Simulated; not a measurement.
# States layer by layer in Li/Pd(100)

The density of states of Li/Pd(100), projected onto the atoms of each layer (PBE, 6 × 6 k-points in the plane). Symbols along the top name the layers, the dashed line is the Fermi level. The brightest or darkest 1 % of values share one colour.

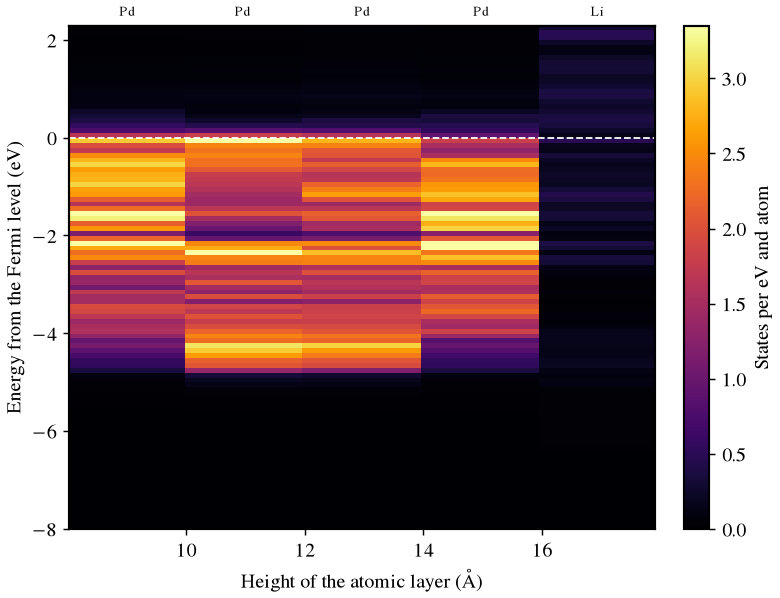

Within 1 eV of the Fermi level the Pd layer at 9.0 Å has the most states, 1.52 per eV and atom, and the Li layer at 16.9 Å the fewest, 0.27. There is one Li atom to 15.1 Å² of surface. Li sits on the upper face alone, at bridge sites; whether it would rather sit elsewhere isn't told here. The lower face is bare. Only some of the empty bands were computed, so the map stops below the last of them and may lack states near its top.

The run (relaxation of atoms and DOS, PBE, LiPd8, 18 atoms, k-mesh 6×6×1, cutoff 420 eV) took 7.4 min on 4 threads of Arm Neoverse V1, shared host.
